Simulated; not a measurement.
# Cr2B: one candidate structure, part 2 of 3

Aim: relax Cr2B from this start, Cu2Sb type (P4/nmm, No. 129), and see where it ends.

DFT PBE, scalar-relativistic, plane waves, PAW.

## Step 3: A loose first relaxation

The input, input.yaml:

```yaml
crystal:
  lattice:
    - [3.2703803836, 0.0, 0.0]
    - [0.0, 3.2703803836, 0.0]
    - [0.0, 0.0, 4.9899516324]
  atoms:
    - { symbol: Cr, position: [0.0, 0.0, 0.0] }
    - { symbol: Cr, position: [0.5, 0.5, 0.0] }
    - { symbol: Cr, position: [0.0, 0.5, 0.27] }
    - { symbol: Cr, position: [0.5, 0.0, 0.73] }
    - { symbol: B, position: [0.0, 0.5, 0.7] }
    - { symbol: B, position: [0.5, 0.0, 0.3] }
basis:
  ecutwfc: 420
kpoints:
  mp_grid: { grid: [6, 6, 4] }
hamiltonian:
  xc: pbe
scf:
  occupations: { method: gaussian, width: 0.1 }
  lower_state_search: "off"
output:
  forces: true
  stress: true
  eigenvalues: true
relax:
  adjacent_minimum: "off"
  f_tol: 0.04
  max_steps: 70
  cell: { stress_tol: 0.4 }
```

On the command line:

```sh
dft run input.yaml --threads 1 --pin off --max-ram 2560MiB --backend cpu --events-out ev --progress --plain --runs-dir out
```

What it wrote:

```text
Warning: RAYON_NUM_THREADS=1 ignored (pool sized by the plan → 1); use --threads N
Engine: dft, aarch64-unknown-linux-gnu
Pseudopotentials: kind: paw
Pseudopotential: Cr, paw, valence charge 14, recommended cutoff 420 eV (normal), Cr.paw
Pseudopotential: B, paw, valence charge 3, recommended cutoff 420 eV (normal), B.paw
Functional definition: PBE
  parameter kappa = 0.804
  parameter beta = 0.06672455060314922
  exchange = pbe_x(kappa = kappa, mu = beta*pi^2/3)
  correlation = pbe_c(beta = beta)
Crystal: 6 atoms, lattice volume = 53.369 Å³
Basis set: ecut = 420 eV, 1049 PW (Γ), exchange–correlation on 48×48×72 points (8 copies of the dense FFT grid, shifted against one another)
Bands: 38, of which v1, the nominal top of the filled ones, is band 31 counted from 1 (30 counted from 0)
Symmetry: 16 space group operations
Space group: P4/nmm (ITA 129), of the structure as read, at distance tolerance 3.8e-5 Å
k-points: 30 of 144
Non-local potential: Cr, projectors of the file, l = 0: 3, l = 1: 2, l = 2: 3, l = 3: 1
Non-local potential: B, projectors of the file, l = 0: 2, l = 1: 2, l = 2: 1
PAW form: soft (Blöchl's): semilocal exchange-correlation on the pseudo side does not see the compensation charge
PAW one-centre angular grid: Cr, 590 points (default); XC on 64 Gauss nodes
PAW one-centre angular grid: B, 110 points (default); XC on 64 Gauss nodes
Initial density: superposition of atomic densities (neutral atoms: chi_scale 0, normalization atom), corrected by the library's trained network
Initial wavefunctions: pseudopotential atomic-orbital guess
Functional: x = pbe(κ = 0.804, μ = 0.2195149727645171), c = pbe(β = 0.06672455060314922)
SCF iter   1: F=—  HF=-13817.441244 eV  |F-HF|=—  |Δ(HF+E_count)|=         —  Δρ=3.71e-2  dr2=1.06e0  ethr=1.77e-3  ⟨swp⟩=5.4  Hψ=4064  notcnv=0
preconditioner: auto → Kerker (q_TF=auto, 2.797 Å⁻¹)  [metal: Δε(μ)=0.014 eV  Ē_g=5.139 eV  σ=0.100 eV  W_gap=0.08  n_scr=20 (ndim 8)  ℏωp=27.8 eV  f_vac=0.000  D(μ)=4.87/eV (n_scr^D=58)]
SCF iter   2: F=—  HF=-13817.391627 eV  |F-HF|=—  |Δ(HF+E_count)|=   4.96e-2  Δρ=1.51e-2  dr2=2.00e-1  ethr=1.70e-3  ⟨swp⟩=2.0  Hψ=1490  notcnv=0  defer=44
SCF iter   3: F=—  HF=-13817.378745 eV  |F-HF|=—  |Δ(HF+E_count)|=   1.29e-2  Δρ=2.39e-3  dr2=7.35e-3  ethr=3.22e-4  ⟨swp⟩=1.7  Hψ=1134  notcnv=0  defer=46
SCF iter   4: F=—  HF=-13817.378224 eV  |F-HF|=—  |Δ(HF+E_count)|=   5.21e-4  Δρ=9.89e-4  dr2=5.21e-4  ethr=1.19e-5  ⟨swp⟩=2.1  Hψ=1426  notcnv=0  defer=46
SCF iter   5: F=—  HF=-13817.378148 eV  |F-HF|=—  |Δ(HF+E_count)|=   7.55e-5  Δρ=2.89e-4  dr2=7.57e-5  ethr=8.40e-7  ⟨swp⟩=2.0  Hψ=1471  notcnv=0  defer=46
SCF iter   6: F=—  HF=-13817.378143 eV  |F-HF|=—  |Δ(HF+E_count)|=   5.64e-6  Δρ=1.28e-4  dr2=1.55e-5  ethr=1.22e-7  ⟨swp⟩=1.2  Hψ=1129  notcnv=0  defer=46
SCF iter   7: F=—  HF=-13817.378142 eV  |F-HF|=—  |Δ(HF+E_count)|=   9.43e-7  Δρ=3.17e-5  dr2=6.19e-7  ethr=2.49e-8  ⟨swp⟩=2.0  Hψ=1307  notcnv=0  defer=46
SCF iter   8: F=—  HF=-13817.378142 eV  |F-HF|=—  |Δ(HF+E_count)|=   1.84e-8  Δρ=1.59e-5  dr2=1.70e-7  ethr=1.61e-10  ⟨swp⟩=8.1  Hψ=4173  notcnv=0
SCF iter   9: F=-13817.378142 eV  HF=-13817.378142 eV  |F-HF|=9.55e-9  |Δ(HF+E_count)|=   7.22e-9  Δρ=4.25e-6  dr2=8.99e-9  ethr=1.61e-10  ⟨swp⟩=4.0  Hψ=3447  notcnv=0
SCF 1 converged in 9 iterations: F = -13817.378142 eV  dr2 = 8.99e-9
relax step   1: F+E_penalty+E_count = -13817.37814166 eV  Δ(F+E_penalty+E_count) = +0.000e0 eV  max|allowed force component| = 8.360e0 eV/Å  Δτ_max = 0.0000 Å  P = +74.500 GPa  Ω = 53.369 Å³  (9 SCF iters, dr2 threshold 1.00e-7 eV, accepted)
Crystal: 6 atoms, lattice volume = 59.318 Å³
Basis set: ecut = 420 eV, 1165 PW (Γ), exchange–correlation on 48×48×72 points (8 copies of the dense FFT grid, shifted against one another)
Initial density: handed on by an earlier stage of this run
Initial wavefunctions: those handed on with the density
SCF iter   1: F=—  HF=-13820.882930 eV  |F-HF|=—  |Δ(HF+E_count)|=         —  Δρ=7.39e-2  dr2=5.19e0  ethr=3.10e-3  ⟨swp⟩=7.0  Hψ=4225  notcnv=0
preconditioner: auto → Kerker (q_TF=auto, 2.748 Å⁻¹)  [metal: Δε(μ)=0.024 eV  Ē_g=4.534 eV  σ=0.100 eV  W_gap=0.13  n_scr=20 (ndim 8)  ℏωp=26.4 eV  f_vac=0.000  D(μ)=4.13/eV (n_scr^D=36)]
SCF iter   2: F=—  HF=-13820.684473 eV  |F-HF|=—  |Δ(HF+E_count)|=   1.98e-1  Δρ=2.81e-2  dr2=8.86e-1  ethr=3.10e-3  ⟨swp⟩=2.1  Hψ=1529  notcnv=0  defer=44
SCF iter   3: F=—  HF=-13820.643716 eV  |F-HF|=—  |Δ(HF+E_count)|=   4.08e-2  Δρ=4.86e-3  dr2=3.06e-2  ethr=1.43e-3  ⟨swp⟩=1.9  Hψ=1243  notcnv=0  defer=44
SCF iter   4: F=—  HF=-13820.640980 eV  |F-HF|=—  |Δ(HF+E_count)|=   2.74e-3  Δρ=2.02e-3  dr2=2.58e-3  ethr=4.94e-5  ⟨swp⟩=2.0  Hψ=1526  notcnv=0  defer=44
SCF iter   5: F=—  HF=-13820.640439 eV  |F-HF|=—  |Δ(HF+E_count)|=   5.41e-4  Δρ=6.87e-4  dr2=5.05e-4  ethr=4.17e-6  ⟨swp⟩=2.0  Hψ=1552  notcnv=0  defer=44
SCF iter   6: F=—  HF=-13820.640444 eV  |F-HF|=—  |Δ(HF+E_count)|=   5.11e-6  Δρ=3.27e-4  dr2=1.04e-4  ethr=8.14e-7  ⟨swp⟩=2.0  Hψ=1550  notcnv=0  defer=44
SCF iter   7: F=—  HF=-13820.640441 eV  |F-HF|=—  |Δ(HF+E_count)|=   3.30e-6  Δρ=1.16e-4  dr2=1.02e-5  ethr=1.68e-7  ⟨swp⟩=2.0  Hψ=1318  notcnv=0  defer=44
SCF iter   8: F=—  HF=-13820.640440 eV  |F-HF|=—  |Δ(HF+E_count)|=   1.84e-7  Δρ=3.70e-5  dr2=1.09e-6  ethr=1.65e-8  ⟨swp⟩=1.1  Hψ=1103  notcnv=0  defer=44
SCF iter   9: F=-13820.640440 eV  HF=-13820.640440 eV  |F-HF|=1.65e-9  |Δ(HF+E_count)|=   5.78e-8  Δρ=3.77e-6  dr2=7.66e-9  ethr=9.68e-10  ⟨swp⟩=8.3  Hψ=3940  notcnv=0
SCF 2 converged in 9 iterations: F = -13820.640440 eV  dr2 = 7.66e-9
relax step   2: F+E_penalty+E_count = -13820.64044040 eV  Δ(F+E_penalty+E_count) = -3.262e0 eV  max|allowed force component| = 3.827e0 eV/Å  Δτ_max = 0.1233 Å  P = +20.507 GPa  Ω = 59.318 Å³  energy of the carried Pulay correction = -7.042e-3 eV  (9 SCF iters, dr2 threshold 6.00e-7 eV, accepted)
Crystal: 6 atoms, lattice volume = 61.612 Å³
Basis set: ecut = 420 eV, 1205 PW (Γ), exchange–correlation on 48×48×72 points (8 copies of the dense FFT grid, shifted against one another)
SCF iter   1: F=—  HF=-13821.842010 eV  |F-HF|=—  |Δ(HF+E_count)|=         —  Δρ=4.90e-2  dr2=2.15e0  ethr=3.10e-3  ⟨swp⟩=6.8  Hψ=4069  notcnv=0
preconditioner: auto → Kerker (q_TF=auto, 2.731 Å⁻¹)  [metal: Δε(μ)=0.000 eV  Ē_g=4.224 eV  σ=0.100 eV  W_gap=0.00  n_scr=20 (ndim 8)  ℏωp=25.9 eV  f_vac=0.000  D(μ)=7.06/eV (n_scr^D=106)]
SCF iter   2: F=—  HF=-13821.730025 eV  |F-HF|=—  |Δ(HF+E_count)|=   1.12e-1  Δρ=2.18e-2  dr2=4.45e-1  ethr=3.10e-3  ⟨swp⟩=2.0  Hψ=1529  notcnv=0  defer=35
SCF iter   3: F=—  HF=-13821.706358 eV  |F-HF|=—  |Δ(HF+E_count)|=   2.37e-2  Δρ=4.85e-3  dr2=2.35e-2  ethr=7.18e-4  ⟨swp⟩=2.1  Hψ=1340  notcnv=0  defer=35
SCF iter   4: F=—  HF=-13821.704690 eV  |F-HF|=—  |Δ(HF+E_count)|=   1.67e-3  Δρ=1.83e-3  dr2=2.68e-3  ethr=3.79e-5  ⟨swp⟩=2.0  Hψ=1467  notcnv=0  defer=35
SCF iter   5: F=—  HF=-13821.704275 eV  |F-HF|=—  |Δ(HF+E_count)|=   4.15e-4  Δρ=5.56e-4  dr2=2.85e-4  ethr=4.32e-6  ⟨swp⟩=2.0  Hψ=1502  notcnv=0  defer=35
SCF iter   6: F=—  HF=-13821.704363 eV  |F-HF|=—  |Δ(HF+E_count)|=   8.79e-5  Δρ=2.39e-4  dr2=6.88e-5  ethr=4.60e-7  ⟨swp⟩=2.0  Hψ=1561  notcnv=0  defer=35
SCF iter   7: F=—  HF=-13821.704359 eV  |F-HF|=—  |Δ(HF+E_count)|=   4.71e-6  Δρ=6.81e-5  dr2=1.89e-6  ethr=1.11e-7  ⟨swp⟩=2.2  Hψ=1380  notcnv=0  defer=35
SCF iter   8: F=-13821.704358 eV  HF=-13821.704358 eV  |F-HF|=2.94e-7  |Δ(HF+E_count)|=   3.05e-7  Δρ=2.44e-5  dr2=4.50e-7  ethr=9.68e-10  ⟨swp⟩=7.6  Hψ=4392  notcnv=0
the search or the solves at the SCF's close seem to have found levels that the self-consistency loop had missed (the run counts 1). By its estimate they hold under 1e-12 electrons; where the run keeps them, the occupations were computed again with them
SCF 3 converged in 8 iterations: F = -13821.704358 eV  dr2 = 4.50e-7
relax step   3: F+E_penalty+E_count = -13821.70435806 eV  Δ(F+E_penalty+E_count) = -1.064e0 eV  max|allowed force component| = 1.902e0 eV/Å  Δτ_max = 0.1336 Å  P = +0.547 GPa  Ω = 61.612 Å³  energy of the carried Pulay correction = -9.565e-3 eV  (8 SCF iters, dr2 threshold 6.00e-7 eV, accepted)
[... from here on, the SCF cycles and remarks between the steps are left out ...]
relax step   4: F+E_penalty+E_count = -13822.62266375 eV  Δ(F+E_penalty+E_count) = -9.183e-1 eV  max|allowed force component| = 6.858e-1 eV/Å  Δτ_max = 0.1324 Å  P = -8.274 GPa  Ω = 61.587 Å³  energy of the carried Pulay correction = -9.537e-3 eV  (8 SCF iters, dr2 threshold 6.00e-7 eV, accepted)
relax step   5: F+E_penalty+E_count = -13823.30547560 eV  Δ(F+E_penalty+E_count) = -6.828e-1 eV  max|allowed force component| = 1.231e0 eV/Å  Δτ_max = 0.0960 Å  P = -7.020 GPa  Ω = 59.718 Å³  energy of the carried Pulay correction = -7.489e-3 eV  (7 SCF iters, dr2 threshold 6.00e-7 eV, accepted)
relax step   6: F+E_penalty+E_count = -13823.52529491 eV  Δ(F+E_penalty+E_count) = -2.198e-1 eV  max|allowed force component| = 7.447e-1 eV/Å  Δτ_max = 0.0740 Å  P = +7.981 GPa  Ω = 55.935 Å³  energy of the carried Pulay correction = -3.131e-3 eV  (7 SCF iters, dr2 threshold 6.00e-7 eV, accepted)
relax step   7: F+E_penalty+E_count = -13823.59545193 eV  Δ(F+E_penalty+E_count) = -7.016e-2 eV  max|allowed force component| = 4.912e-2 eV/Å  Δτ_max = 0.0319 Å  P = -4.198 GPa  Ω = 58.378 Å³  energy of the carried Pulay correction = -5.979e-3 eV  (8 SCF iters, dr2 threshold 6.00e-7 eV, accepted)
relax step   8: F+E_penalty+E_count = -13823.59309221 eV  Δ(F+E_penalty+E_count) = +2.360e-3 eV  max|allowed force component| = 1.314e-1 eV/Å  Δτ_max = 0.0045 Å  P = +5.277 GPa  Ω = 56.677 Å³  energy of the carried Pulay correction = -4.010e-3 eV  (7 SCF iters, dr2 threshold 6.00e-7 eV, rejected (line search))
relax step   9: F+E_penalty+E_count = -13823.61103330 eV  Δ(F+E_penalty+E_count) = -1.558e-2 eV  max|allowed force component| = 1.052e-2 eV/Å  Δτ_max = 0.0041 Å  P = +0.144 GPa  Ω = 57.550 Å³  energy of the carried Pulay correction = -5.028e-3 eV  (9 SCF iters, accepted)
relax step  10: F+E_penalty+E_count = -13823.70723859 eV  Δ(F+E_penalty+E_count) = -9.621e-2 eV  max|allowed force component| = 4.299e-2 eV/Å  Δτ_max = 0.0000 Å  P = +2.483 GPa  Ω = 57.550 Å³  stress off target by 5.89e0 GPa  SCF on the basis re-selected at this cell (its energy is not comparable with the rows above)  (7 SCF iters)
relax step  11: F+E_penalty+E_count = -13823.71714404 eV  Δ(F+E_penalty+E_count) = -9.905e-3 eV  max|allowed force component| = 1.055e-2 eV/Å  Δτ_max = 0.0013 Å  P = +0.436 GPa  Ω = 57.950 Å³  energy of the carried Pulay correction = -3.549e-4 eV  (6 SCF iters, dr2 threshold 6.00e-7 eV, accepted)
relax step  12: F+E_penalty+E_count = -13823.71741348 eV  Δ(F+E_penalty+E_count) = -2.694e-4 eV  max|allowed force component| = 2.317e-3 eV/Å  Δτ_max = 0.0008 Å  P = +0.017 GPa  Ω = 58.033 Å³  energy of the carried Pulay correction = -4.331e-4 eV  (6 SCF iters, dr2 threshold 6.00e-7 eV, accepted)
iter 1 solved again at ethr=1.62e-7 eV; its pass at ethr=3.10e-3 eV (dr2=1.00e-4 eV) is discarded
SCF iter   1: F=—  HF=-13823.717832 eV  |F-HF|=—  |Δ(HF+E_count)|=         —  Δρ=1.34e-4  dr2=2.74e-7  ethr=1.62e-7  ⟨swp⟩=3.0  Hψ=6521  notcnv=0
preconditioner: auto → Kerker (q_TF=auto, 2.759 Å⁻¹)  [metal: Δε(μ)=0.016 eV  Ē_g=4.546 eV  σ=0.100 eV  W_gap=0.09  n_scr=16 (ndim 8)  ℏωp=26.7 eV  f_vac=0.000  D(μ)=4.07/eV (n_scr^D=46)]
SCF iter   2: F=—  HF=-13823.717855 eV  |F-HF|=—  |Δ(HF+E_count)|=   2.38e-5  Δρ=6.85e-5  dr2=6.61e-8  ethr=4.42e-10  ⟨swp⟩=2.0  Hψ=1535  notcnv=0
SCF iter   3: F=—  HF=-13823.717860 eV  |F-HF|=—  |Δ(HF+E_count)|=   4.50e-6  Δρ=3.45e-6  dr2=5.55e-9  ethr=1.07e-10  ⟨swp⟩=1.0  Hψ=1141  notcnv=0
iter 4 did not close the SCF: its close was put off for the readings that it lacked (scf_convergence_deferred on its scf_iter line)
SCF iter   4: F=-13823.717860 eV  HF=-13823.717860 eV  |F-HF|=6.57e-10  |Δ(HF+E_count)|=   5.64e-9  Δρ=7.52e-7  dr2=8.53e-10  ethr=8.95e-12  ⟨swp⟩=1.7  Hψ=1242  notcnv=0
iter 5 did not close the SCF: its close was put off for the readings that it lacked (scf_convergence_deferred on its scf_iter line)
SCF iter   5: F=-13823.717860 eV  HF=-13823.717860 eV  |F-HF|=3.82e-10  |Δ(HF+E_count)|=  2.18e-11  Δρ=5.71e-7  dr2=4.11e-10  ethr=1.38e-12  ⟨swp⟩=2.2  Hψ=1436  notcnv=0
SCF iter   6: F=-13823.717860 eV  HF=-13823.717860 eV  |F-HF|=0.00e0  |Δ(HF+E_count)|=  2.91e-11  Δρ=1.00e-7  dr2=3.48e-12  ethr=1.00e-12  ⟨swp⟩=1.6  Hψ=2892  notcnv=0
SCF 13 converged in 6 iterations: F = -13823.717860 eV  dr2 = 3.48e-12
relax step  13: F+E_penalty+E_count = -13823.71785990 eV  Δ(F+E_penalty+E_count) = -4.464e-4 eV  max|allowed force component| = 2.169e-3 eV/Å  Δτ_max = 0.0000 Å  P = +0.012 GPa  Ω = 58.033 Å³  stress off target by 9.10e-2 GPa  SCF on the basis re-selected at this cell (its energy is not comparable with the rows above)  (6 SCF iters)
basis re-selected at this cell: Δ(F+E_penalty+E_count) = -4.464e-4 eV, ΔP = -0.005 GPa vs the last step (what re-selecting the basis moved, of the pressure what is left beyond the Pulay correction that the steps carried, after the strain that the cell walked since its last selection, with what the two solves' SCF thresholds leave and, on support functions, any second-order correction that the steps lacked; it is no measure of the basis error at this ecutwfc). This SCF's stress stands 9.10e-2 GPa from its target on what of the cell is left free (relax.cell.stress_tol is 4.00e-1 GPa) and its largest allowed force component is 2.17e-3 eV/Å (relax.f_tol is 4.00e-2 eV/Å): within both
SCF converged after 6 iterations
Free energy (F): -13823.717860 eV
Harris-Foulkes:  -13823.717860 eV  (|F-HF|=0.00e0)
Internal energy: -13823.697529 eV  (E = F + TS)
E sigma→0 (E₀):  -13823.707694 eV
Entropy (-TS):   -0.020331 eV (-3.389 meV/atom)
Fermi energy:    18.125508 eV
--- Per-component energies (eV) ---
  E_band       = -593.653622
  E_kinetic    = 1474.249460
  E_local      = -5554.937853  (includes V_loc(G=0)·N_el)
  E_nonlocal   = 339.084980
  E_hartree    = 2453.799170
  E_xc         = -626.542921
  E_vxc        = -793.988662  (∫ρ·V_xc dr)
  E_paw        = -4938.571326  (= ΣΔE_a)
  E_vpaw       = -965.661541  (= ΣTr[D̂ρ^β])
  E_aug_tail   = 0.001538  (compensation charges beyond the density's cutoff)
  E_ewald      = -6970.780577
  E_smearing   = -0.020331  (= −TS)
  E_closure    = -0.000000  (closes the sum)
  Σ components = -13823.717860   (vs F -13823.717860, Δ=0.00e0)
--- Forces (eV/Å), atoms counted from 1 ---
  atom   1  Cr     0.00000000     0.00000000     0.00000000
  atom   2  Cr     0.00000000     0.00000000     0.00000000
  atom   3  Cr     0.00000000     0.00000000    -0.00216877
  atom   4  Cr     0.00000000     0.00000000     0.00216877
  atom   5  B      0.00000000     0.00000000     0.00163187
  atom   6  B      0.00000000     0.00000000    -0.00163187
  max |Σ_I F_I| component: 2.75e-17 eV/Å
--- Stress (GPa, compression-positive) ---
       -0.027486       0.000000       0.000000
        0.000000      -0.027486       0.000000
        0.000000       0.000000       0.090997
  P = ⅓ Tr σ = 0.0120 GPa (0.120 kbar)
--- Band table (eV; the first three rows and the last of 30) ---
  k-point 0: bands = ["-53.9654", "-53.7420", "-53.7092", "-53.3813", "-25.7863", "-25.7863", "-25.3689", "-25.1168", "-25.1168", "-25.0940", "-25.0303", "-25.0303", "-24.8521", "-24.8200", "-24.3869", "-24.3869", "7.2520", "9.5667", "11.9390", "12.5804", "14.2387", "14.4887", "14.4887", "15.1643", "15.2807", "15.7843", "17.0853", "17.1988", "17.1988", "17.7346", "18.1411", "18.5581", "18.6219", "18.6219", "19.2587", "19.2587", "19.5107", "20.2151"]
  k-point 1: bands = ["-53.9648", "-53.7466", "-53.7053", "-53.3813", "-25.7859", "-25.7859", "-25.3848", "-25.1212", "-25.1212", "-25.0495", "-25.0262", "-25.0262", "-24.8809", "-24.8200", "-24.3870", "-24.3870", "7.5073", "9.1024", "11.9019", "12.6048", "14.2415", "14.5612", "14.5612", "15.3152", "15.5169", "15.9395", "16.7675", "17.2141", "17.2141", "17.7061", "18.0845", "18.0845", "18.2946", "18.5855", "19.2705", "19.2705", "19.6928", "20.9054"]
  k-point 2: bands = ["-53.9641", "-53.7504", "-53.7021", "-53.3813", "-25.7855", "-25.7855", "-25.3984", "-25.1252", "-25.1252", "-25.0225", "-25.0225", "-24.9737", "-24.9433", "-24.8200", "-24.3871", "-24.3871", "8.1968", "8.2217", "11.9890", "12.4725", "14.2443", "14.6417", "14.6417", "15.5438", "15.8661", "15.9935", "16.3968", "17.1926", "17.1926", "17.6792", "17.7821", "17.7821", "18.5042", "18.6112", "19.1861", "19.1861", "19.8501", "21.0020"]
  k-point 29: bands = ["-53.7198", "-53.7198", "-53.6606", "-53.6606", "-26.0624", "-26.0624", "-25.2727", "-25.2727", "-25.0688", "-25.0688", "-25.0055", "-25.0055", "-24.9515", "-24.9515", "-24.2358", "-24.2358", "10.5129", "10.5129", "13.2374", "13.2374", "14.6087", "14.6087", "15.0700", "15.0700", "15.5225", "15.5225", "15.9521", "15.9521", "16.0172", "16.0172", "18.5790", "18.5790", "18.8570", "18.8570", "19.4580", "19.4580", "20.1081", "20.1081"]
--- Relaxed structure (11 steps of the walk, 10 accepted, 2 SCFs on fresh bases) ---
  F+E_penalty+E_count = -13823.71785990 eV   max|allowed force component| = 2.169e-3 eV/Å   (the final SCF, on the basis selected at the relaxed cell)
  cell:  # Å, volume = 58.0332 Å³
    - [3.119068235572958, -5.646095770755691e-34, 0.0]
    - [-5.646095770755691e-34, 3.119068235572958, 0.0]
    - [0.0, 0.0, 5.965225620907385]
  atoms:
    - { symbol: Cr, position: [8.296754837647441e-35, -4.447428656040217e-36, 1.2746922643394503e-18] }
    - { symbol: Cr, position: [0.5, 0.5, 1.2746922643394503e-18] }
    - { symbol: Cr, position: [3.4659271595347886e-35, 0.5, 0.3566960292990933] }
    - { symbol: Cr, position: [0.5, -3.527271003066389e-36, 0.6433039707009068] }
    - { symbol: B, position: [-8.818177507665946e-35, 0.5, 0.7233858946512507] }
    - { symbol: B, position: [0.5, -4.447428656040229e-36, 0.2766141053487492] }
```

Run time: 62 s. Hardware: 1 thread of Arm Neoverse V1, shared host; peak memory 0.35 GiB.

The steps of the relaxation:

| step | E - E(step 1) (eV/cell) | largest force component (eV/Å) | pressure (GPa) | volume (Å³) |
| --- | --- | --- | --- | --- |
| 1 | 0.0000 | 8.3595 | 74.50 | 53.37 |
| 2 | -3.2623 | 3.8271 | 20.51 | 59.32 |
| 3 | -4.3262 | 1.9022 | 0.55 | 61.61 |
| 4 | -5.2445 | 0.6858 | -8.27 | 61.59 |
| 5 | -5.9273 | 1.2314 | -7.02 | 59.72 |
| 6 | -6.1472 | 0.7447 | 7.98 | 55.94 |
| 7 | -6.2173 | 0.0491 | -4.20 | 58.38 |
| 8 | -6.2149 | 0.1314 | 5.28 | 56.68 |
| 9 | -6.2329 | 0.0105 | 0.14 | 57.55 |
| 10 | -6.3291 | 0.0430 | 2.48 | 57.55 |
| 11 | -6.3390 | 0.0106 | 0.44 | 57.95 |
| 12 | -6.3393 | 0.0023 | 0.02 | 58.03 |
| 13 | -6.3397 | 0.0022 | 0.01 | 58.03 |

Step 1 is the start. Steps 10, 13 each repeat the geometry before them on a plane-wave basis chosen anew, so the energy can jump there without any move. Step 8 was tried and not accepted.

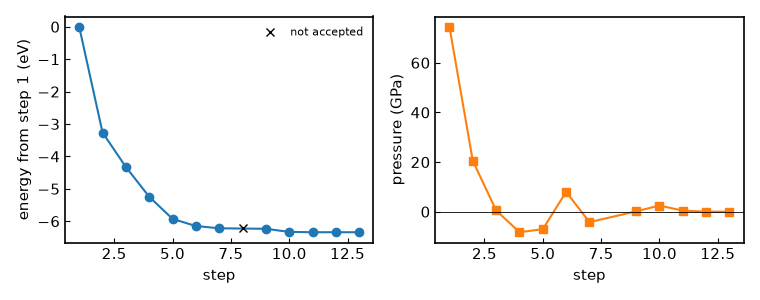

Energy and pressure along the relaxation.

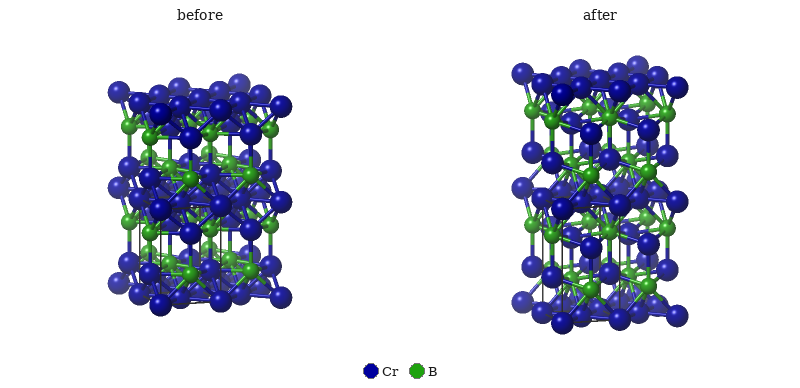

Before and after, at one scale.

|  | before | after | change |
| --- | --- | --- | --- |
| a (Å) | 3.270 | 3.119 | -4.6 % |
| b (Å) | 3.270 | 3.119 | -4.6 % |
| c (Å) | 4.990 | 5.965 | +19.5 % |
| volume (Å³/atom) | 8.89 | 9.67 | +8.7 % |
| shortest distance (Å) | 2.119 | 2.187 | +3.2 % |
| space group (0.01 Å) | P4/nmm | P4/nmm | same |

The run keeps the 16 symmetry operations of the start, so it could not have lowered the symmetry.

[end of part 2 of 3]
